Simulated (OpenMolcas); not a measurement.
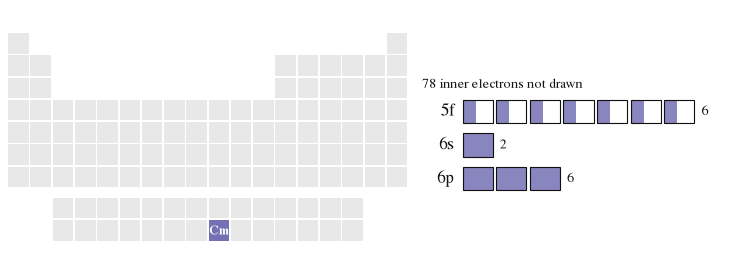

Left, the place of curium in the periodic table; right, the outer shells of the leading configuration of the lowest level: a box for each of the 2l + 1 orbitals, shaded by the share of the shell that is filled, with the electron count at the right.

Multiconfigurational calculation: Cm⁴⁺ complex (part 1 of 2)

Cm⁴⁺ with 8 ligands (Cl; cube, 2.71 Å), neutralised by 8 outer point charges of +0.5 e, whose field is part of the energies. Computed at this level: state-averaged CASSCF, active space 6 electrons in the shell 5f, basis ANO-RCC-VDZP on the metal and ANO-RCC-VDZP on the ligands, DKH2 scalar Hamiltonian, spin-orbit coupling by RASSI with atomic mean-field integrals (OpenMolcas).

**Summary**

```
                                 quantity                                                                 value
                                  outcome                                                             converged
      energy of the lowest spin-free term                                                  −34880.17521 hartree
    energy of the lowest spin-orbit level                                                  −34880.23346 hartree
largest spread among components of a term                                                              0.0 cm⁻¹
                                 hardware  1 thread of Arm Neoverse V2, 24 GiB of memory available, shared host
                                wall time                                                               3.6 min
                              peak memory                                                                 1 GiB
```

**Notes**

Without dynamic correlation the splittings between terms come out too large, often by 20 to 50 %. Limits: high states of lower spin cut, order of 5f levels may be wrong; covalent bonds, ligand orbitals missing from the active space; distances are set from ionic radii, not optimised; spin-free states above about 41,000 cm⁻¹ are left out of the spin-orbit step.

**The input**
```
&GATEWAY
Coord
9

Cm 0.0 0.0 0.0
Cl 1.564619 1.564619 1.564619
Cl 1.564619 1.564619 -1.564619
Cl 1.564619 -1.564619 1.564619
Cl 1.564619 -1.564619 -1.564619
Cl -1.564619 1.564619 1.564619
Cl -1.564619 1.564619 -1.564619
Cl -1.564619 -1.564619 1.564619
Cl -1.564619 -1.564619 -1.564619
Basis=Cm.ANO-RCC-VDZP,Cl.ANO-RCC-VDZP
Group=XYZ
NoMove
AngMom=0.0 0.0 0.0
AMFI
RICD
XField
4 Angstrom 0
3.065730 3.065730 3.065730 0.500000
3.065730 3.065730 -3.065730 0.500000
3.065730 -3.065730 3.065730 0.500000
3.065730 -3.065730 -3.065730 0.500000
&SEWARD
&RASSCF
FileOrb=start.orb
Symmetry=1
Spin=7
nActEl=6 0 0
Inactive=57 58
Ras2=0 7
CIRoot=7 7 1
SDav=7
CIMx=300
Iter=150 100
PrWF=0.3
OrbListing=Nothing
MaxOrb=0
LevShft=1.0
>>> COPY $Project.JobIph JOB001
&RASSCF
FileOrb=start.orb
Symmetry=1
Spin=5
nActEl=6 0 0
Inactive=57 58
Ras2=0 7
CIRoot=140 140 1
SDav=140
CIMx=300
Iter=150 100
PrWF=0.3
OrbListing=Nothing
MaxOrb=0
CIOnly
LevShft=1.0
>>> COPY $Project.JobIph JOB002
&RASSCF
FileOrb=start.orb
Symmetry=1
Spin=3
nActEl=6 0 0
Inactive=57 58
Ras2=0 7
CIRoot=162 162 1
SDav=588
CIMx=300
Iter=150 100
PrWF=0.3
OrbListing=Nothing
MaxOrb=0
CIOnly
LevShft=1.0
>>> COPY $Project.JobIph JOB003
&RASSCF
FileOrb=start.orb
Symmetry=1
Spin=1
nActEl=6 0 0
Inactive=57 58
Ras2=0 7
CIRoot=162 162 1
SDav=490
CIMx=300
Iter=150 100
PrWF=0.3
OrbListing=Nothing
MaxOrb=0
CIOnly
LevShft=1.0
>>> COPY $Project.JobIph JOB004
&RASSI
NrOfJobIphs=3 7 88 75
1 2 3 4 5 6 7
1 2 3 4 5 6 7 8 9 10 11 12 13 14 15 16 17 18 19 20 21 22 23 24 25 26 27
28 29 30 31 32 33 34 35 36 37 38 39 40 41 42 43 44 45 46 47 48 49 50 51
52 53 54 55 56 57 58 59 60 61 62 63 64 65 66 67 68 69 70 71 72 73 74 75
76 77 78 79 80 81 82 83 84 85 86 87 88
1 2 3 4 5 6 7 8 9 10 11 12 13 14 15 16 17 18 19 20 21 22 23 24 25 26 27
28 29 30 31 32 33 34 35 36 37 38 39 40 41 42 43 44 45 46 47 48 49 50 51
52 53 54 55 56 57 58 59 60 61 62 63 64 65 66 67 68 69 70 71 72 73 74 75
IphNames
JOB001
JOB002
JOB003
EJob
SpinOrbit
DIPRint=1.0
SOCoupling=1000.0
Subsets=2
Property=9
'ANGMOM' 1 'ANGMOM' 2 'ANGMOM' 3 'MLTPL  1' 1 'MLTPL  1' 2 'MLTPL  1' 3
'AMFI' 1 'AMFI' 2 'AMFI' 3
SOProperty=3
'ANGMOM' 1 'ANGMOM' 2 'ANGMOM' 3
```

The file start.orb holds starting orbitals from an earlier step. A driver script formed the levels outside the program, from RASSI's spin-orbit matrix and the active-space energies, averaged over the components of each term or state.

Command:
```bash
OMP_NUM_THREADS=1 MOLCAS_MEM=2457 MOLCAS_PROJECT=a pymolcas a.inp > a.log  # once for each step of the input, in one work folder
```

**The program's output (extracts)**
```
--- SEWARD ---
Basis set label: CM.ANO-RCC...8S7P5D3F1G.

      Electronic valence basis set:
      ------------------
      Associated Effective Charge  96.000000 au
      Associated Actual Charge     96.000000 au
      Nuclear Model: Point charge

      Shell  nPrim  nBasis  Cartesian Spherical Contaminant
         s      26       8        X
         p      23       7        X
         d      17       5                 X
         f      13       3                 X
         g       5       1                 X
                  Relativistic Douglas-Kroll-Hess integrals:
                    - DKH order of Hamiltonian: 2
                    - DKH order of Properties : 0
                  Atomic mean-field integrals
--- RASSCF ---
Wave function specifications:
      -----------------------------

      Number of closed shell electrons         230
      Number of electrons in active shells       6
      Max number of holes in RAS1 space          0
      Max nr of electrons in RAS3 space          0
      Number of inactive orbitals              115
      Number of active orbitals                  7
      Number of secondary orbitals             106
      Spin quantum number                      3.0
      State symmetry                             1
Orbital specifications:
      -----------------------

      Symmetry species                           1   2
                                                ag  au
      Frozen orbitals                            0   0
      Inactive orbitals                         57  58
      Active orbitals                            0   7
      RAS1 orbitals                              0   0
      RAS2 orbitals                              0   7
      RAS3 orbitals                              0   0
      Secondary orbitals                        57  49
      Deleted orbitals                           0   0
      Number of basis functions                114 114
      Number of CSFs                             7
      Number of root(s) required                 7
      Iter CI   SX   CI       RASSCF       Energy    max ROT     max BLB   max BLB  Level Ln srch  Step   QN
          iter iter root      energy       change     param      element    value   shift minimum  type update
 Nr of preliminary CI iterations:   1
      Total energies have been shifted. Add               -34000.00 au
        1   1    9    0  -879.27667825    0.00E+00  -5.35E-02   21  72 1  3.23E-01*  1.40   0.00    SX    NO
        2   1   10    0  -879.86989691   -5.93E-01* -2.49E-02   48  67 1 -8.96E-02*  1.07   0.00    SX    NO
        3   1   10    0  -880.06753407   -1.98E-01* -1.61E-02   48  67 1 -5.42E-02*  0.96   0.00    SX    NO
        4   1   10    0  -880.12904538   -6.15E-02*  9.12E-03   48  67 1 -2.97E-02*  0.90   0.00    SX    NO
        5   1    9    0  -880.14936418   -2.03E-02* -9.81E-03   48  67 1 -1.61E-02*  0.87   2.26    LS   YES
        6   1    9    0  -880.15857648   -9.21E-03*  2.84E-03   22  75 2 -1.10E-02*  0.84   1.17    QN   YES
        7   1    8    0  -880.16066445   -2.09E-03* -1.76E-03   22  75 2 -4.32E-03*  0.84   1.64    LS   YES
        8   1    8    0  -880.16104099   -3.77E-04* -9.52E-04   21  77 2 -2.90E-03*  0.84   1.03    QN   YES
        9   1    8    0  -880.16130826   -2.67E-04* -5.30E-04   51 106 1 -1.69E-03*  0.84   1.56    LS   YES
       10   1    8    0  -880.16134799   -3.97E-05*  3.47E-04   18  75 1  2.40E-03*  0.84   1.01    QN   YES
       11   1    7    0  -880.16138292   -3.49E-05*  1.90E-04   20  73 2  6.60E-04*  0.84   1.55    LS   YES
       12   1    7    0  -880.16138795   -5.03E-06* -1.34E-04   16  73 1 -1.23E-03*  0.84   1.00    QN   YES
       13   1    7    0  -880.16139243   -4.48E-06* -1.07E-04   51 106 1  2.20E-04*  0.84   1.20    QN   YES
       14   1    6    0  -880.16139370   -1.27E-06* -4.49E-05   18  77 2 -1.46E-04*  0.84   1.42    LS   YES
       15   1    6    0  -880.16139381   -1.14E-07* -1.63E-05   18  77 2 -1.96E-04*  0.84   0.96    QN   YES
       16   1    6    0  -880.16139396   -1.44E-07* -1.05E-05   19  76 1  4.93E-05   0.84   1.65    LS   YES
       17   1    6    0  -880.16139398   -2.54E-08*  1.16E-05   18  77 2  5.65E-05   0.84   0.99    QN   YES
       18   1    5    0  -880.16139400   -1.85E-08* -1.74E-05   18  77 2  2.27E-05   0.84   2.50    LS   YES
       19   1    5    0  -880.16139400   -4.74E-09   3.73E-06   11  67 2  4.33E-05   0.84   0.67    QN   YES
      Convergence after 19 iterations
       20   1    5    0  -880.16139401   -4.15E-09   3.73E-06   11  67 2  4.68E-06   0.84   0.67    QN   YES
      Natural orbitals and occupation numbers for root  1
      sym 2:   1.000000   0.000000   1.000000   1.000000   1.000000   1.000000   1.000000
      Natural orbitals and occupation numbers for root  2
      sym 2:  -0.000000   1.000000   1.000000   1.000000   1.000000   1.000000   1.000000
      Natural orbitals and occupation numbers for root  3
      sym 2:   1.000000   1.000000   1.000000   0.000000   1.000000   1.000000   1.000000
::    RASSCF root number  1 Total energy: -34880.17521414
::    RASSCF root number  2 Total energy: -34880.16062950
::    RASSCF root number  3 Total energy: -34880.16062950
::    RASSCF root number  4 Total energy: -34880.16062950
::    RASSCF root number  5 Total energy: -34880.15755180
::    RASSCF root number  6 Total energy: -34880.15755180
::    RASSCF root number  7 Total energy: -34880.15755180
--- RASSCF ---
Wave function specifications:
      -----------------------------

      Number of closed shell electrons         230
      Number of electrons in active shells       6
      Max number of holes in RAS1 space          0
      Max nr of electrons in RAS3 space          0
      Number of inactive orbitals              115
      Number of active orbitals                  7
      Number of secondary orbitals             106
      Spin quantum number                      2.0
      State symmetry                             1
Orbital specifications:
      -----------------------

      Symmetry species                           1   2
                                                ag  au
      Frozen orbitals                            0   0
      Inactive orbitals                         57  58
      Active orbitals                            0   7
      RAS1 orbitals                              0   0
      RAS2 orbitals                              0   7
      RAS3 orbitals                              0   0
      Secondary orbitals                        57  49
      Deleted orbitals                           0   0
      Number of basis functions                114 114
      Number of CSFs                           140
      Number of root(s) required               140
      Iter CI   SX   CI       RASSCF       Energy    max ROT     max BLB   max BLB  Level Ln srch  Step   QN
          iter iter root      energy       change     param      element    value   shift minimum  type update
 Nr of preliminary CI iterations:   1
        1   1    0    0-34879.99045917    0.00E+00   0.00E+00   62  69 2 -1.23E-02*  0.00   0.00    SX    NO
      Natural orbitals and occupation numbers for root  1
      sym 2:   0.677415   0.511540   1.041385   0.899567   1.057831   1.051333   0.760929
      Natural orbitals and occupation numbers for root  2
      sym 2:   0.792437   0.511540   1.058262   0.662242   0.881912   1.039334   1.054274
      Natural orbitals and occupation numbers for root  3
      sym 2:   0.776548   0.474931   1.053680   0.815671   0.882040   1.035944   0.961186
::    RASSCF root number  1 Total energy: -34880.07740084
::    RASSCF root number  2 Total energy: -34880.07740084
::    RASSCF root number  3 Total energy: -34880.07552768
::    RASSCF root number  4 Total energy: -34880.07552768
::    RASSCF root number  5 Total energy: -34880.07552768
::    RASSCF root number  6 Total energy: -34880.07177470
::    RASSCF root number  7 Total energy: -34880.07177470
::    RASSCF root number  8 Total energy: -34880.07154450
::    RASSCF root number  9 Total energy: -34880.07154450
::    RASSCF root number 10 Total energy: -34880.07154450
::    RASSCF root number 11 Total energy: -34880.07043683
::    RASSCF root number 12 Total energy: -34880.06215848
::    RASSCF root number 13 Total energy: -34880.06215848
::    RASSCF root number 14 Total energy: -34880.06215848
::    RASSCF root number 15 Total energy: -34880.06212740
::    RASSCF root number 16 Total energy: -34880.06212740
::    RASSCF root number 17 Total energy: -34880.06212740
::    RASSCF root number 18 Total energy: -34880.05998651
::    RASSCF root number 19 Total energy: -34880.05998651
::    RASSCF root number 20 Total energy: -34880.05998651
::    RASSCF root number 21 Total energy: -34880.05915874
::    RASSCF root number 22 Total energy: -34880.05915874
::    RASSCF root number 23 Total energy: -34880.05604995
::    RASSCF root number 24 Total energy: -34880.05604995
::    RASSCF root number 25 Total energy: -34880.05604995
::    RASSCF root number 26 Total energy: -34880.05602133
::    RASSCF root number 27 Total energy: -34880.05602133
::    RASSCF root number 28 Total energy: -34880.05562873
::    RASSCF root number 29 Total energy: -34880.05562873
::    RASSCF root number 30 Total energy: -34880.05562873
--- RASSCF ---
Wave function specifications:
      -----------------------------

      Number of closed shell electrons         230
      Number of electrons in active shells       6
      Max number of holes in RAS1 space          0
      Max nr of electrons in RAS3 space          0
      Number of inactive orbitals              115
      Number of active orbitals                  7
      Number of secondary orbitals             106
      Spin quantum number                      1.0
      State symmetry                             1
Orbital specifications:
      -----------------------

      Symmetry species                           1   2
                                                ag  au
      Frozen orbitals                            0   0
      Inactive orbitals                         57  58
      Active orbitals                            0   7
      RAS1 orbitals                              0   0
      RAS2 orbitals                              0   7
      RAS3 orbitals                              0   0
      Secondary orbitals                        57  49
      Deleted orbitals                           0   0
      Number of basis functions                114 114
      Number of CSFs                           588
      Number of root(s) required               162
      Iter CI   SX   CI       RASSCF       Energy    max ROT     max BLB   max BLB  Level Ln srch  Step   QN
          iter iter root      energy       change     param      element    value   shift minimum  type update
 Nr of preliminary CI iterations:   1
        1   1    0    0-34879.98261740    0.00E+00   0.00E+00   62  69 2 -1.44E-02*  0.00   0.00    SX    NO
      Natural orbitals and occupation numbers for root  1
      sym 2:   0.716368   0.174858   1.225345   0.716368   0.716368   1.225346   1.225345
      Natural orbitals and occupation numbers for root  2
      sym 2:   0.711742   0.193301   1.358968   0.606010   1.239974   1.199605   0.690400
      Natural orbitals and occupation numbers for root  3
      sym 2:   0.585509   0.185404   1.390487   0.676533   0.754885   1.144842   1.262339
::    RASSCF root number  1 Total energy: -34880.00741147
::    RASSCF root number  2 Total energy: -34880.00725104
::    RASSCF root number  3 Total energy: -34880.00725104
::    RASSCF root number  4 Total energy: -34880.00725104
::    RASSCF root number  5 Total energy: -34880.00658342
::    RASSCF root number  6 Total energy: -34880.00658342
::    RASSCF root number  7 Total energy: -34880.00658342
::    RASSCF root number  8 Total energy: -34880.00531182
::    RASSCF root number  9 Total energy: -34880.00531182
::    RASSCF root number 10 Total energy: -34880.00531182
::    RASSCF root number 11 Total energy: -34880.00527796
::    RASSCF root number 12 Total energy: -34880.00527796
::    RASSCF root number 13 Total energy: -34880.00400100
::    RASSCF root number 14 Total energy: -34880.00400100
::    RASSCF root number 15 Total energy: -34880.00400100
::    RASSCF root number 16 Total energy: -34880.00017984
::    RASSCF root number 17 Total energy: -34880.00017984
::    RASSCF root number 18 Total energy: -34880.00017984
::    RASSCF root number 19 Total energy: -34880.00007965
::    RASSCF root number 20 Total energy: -34880.00007965
::    RASSCF root number 21 Total energy: -34880.00007965
::    RASSCF root number 22 Total energy: -34879.99976119
::    RASSCF root number 23 Total energy: -34879.99976119
::    RASSCF root number 24 Total energy: -34879.99976119
::    RASSCF root number 25 Total energy: -34879.99925191
::    RASSCF root number 26 Total energy: -34879.99925191
::    RASSCF root number 27 Total energy: -34879.99905530
::    RASSCF root number 28 Total energy: -34879.99905530
::    RASSCF root number 29 Total energy: -34879.99905530
::    RASSCF root number 30 Total energy: -34879.99707633
--- RASSCF ---
Wave function specifications:
      -----------------------------

      Number of closed shell electrons         230
      Number of electrons in active shells       6
      Max number of holes in RAS1 space          0
      Max nr of electrons in RAS3 space          0
      Number of inactive orbitals              115
      Number of active orbitals                  7
      Number of secondary orbitals             106
      Spin quantum number                      0.0
      State symmetry                             1
Orbital specifications:
      -----------------------

      Symmetry species                           1   2
                                                ag  au
      Frozen orbitals                            0   0
      Inactive orbitals                         57  58
      Active orbitals                            0   7
      RAS1 orbitals                              0   0
      RAS2 orbitals                              0   7
      RAS3 orbitals                              0   0
      Secondary orbitals                        57  49
      Deleted orbitals                           0   0
      Number of basis functions                114 114
      Number of CSFs                           490
      Number of root(s) required               162
      Iter CI   SX   CI       RASSCF       Energy    max ROT     max BLB   max BLB  Level Ln srch  Step   QN
          iter iter root      energy       change     param      element    value   shift minimum  type update
 Nr of preliminary CI iterations:   1
        1   1    0    0-34879.94145199    0.00E+00   0.00E+00   62  69 2 -1.73E-02*  0.00   0.00    SX    NO
      Natural orbitals and occupation numbers for root  1
      sym 2:   0.436503   0.067834   1.540886   0.436503   0.436503   1.540886   1.540886
      Natural orbitals and occupation numbers for root  2
      sym 2:   0.528190   0.059651   1.450963   0.427462   1.011867   0.965153   1.556714
      Natural orbitals and occupation numbers for root  3
      sym 2:   0.812236   0.066560   1.142599   0.378018   0.729404   1.605229   1.265954
::    RASSCF root number  1 Total energy: -34879.97754191
::    RASSCF root number  2 Total energy: -34879.97587870
::    RASSCF root number  3 Total energy: -34879.97587870
::    RASSCF root number  4 Total energy: -34879.97587870
::    RASSCF root number  5 Total energy: -34879.97497310
::    RASSCF root number  6 Total energy: -34879.97497310
::    RASSCF root number  7 Total energy: -34879.97497310
::    RASSCF root number  8 Total energy: -34879.97493606
::    RASSCF root number  9 Total energy: -34879.97292773
::    RASSCF root number 10 Total energy: -34879.97026064
::    RASSCF root number 11 Total energy: -34879.97026064
::    RASSCF root number 12 Total energy: -34879.96996729
::    RASSCF root number 13 Total energy: -34879.96996729
::    RASSCF root number 14 Total energy: -34879.96996729
::    RASSCF root number 15 Total energy: -34879.96881515
::    RASSCF root number 16 Total energy: -34879.96853459
::    RASSCF root number 17 Total energy: -34879.96853459
::    RASSCF root number 18 Total energy: -34879.96853459
::    RASSCF root number 19 Total energy: -34879.96751769
::    RASSCF root number 20 Total energy: -34879.96751769
::    RASSCF root number 21 Total energy: -34879.96751769
::    RASSCF root number 22 Total energy: -34879.96669990
::    RASSCF root number 23 Total energy: -34879.96651421
::    RASSCF root number 24 Total energy: -34879.96651421
::    RASSCF root number 25 Total energy: -34879.96651421
::    RASSCF root number 26 Total energy: -34879.96620187
::    RASSCF root number 27 Total energy: -34879.96620187
::    RASSCF root number 28 Total energy: -34879.96596569
::    RASSCF root number 29 Total energy: -34879.96596569
::    RASSCF root number 30 Total energy: -34879.96596569
```

(Continued in part 2.)
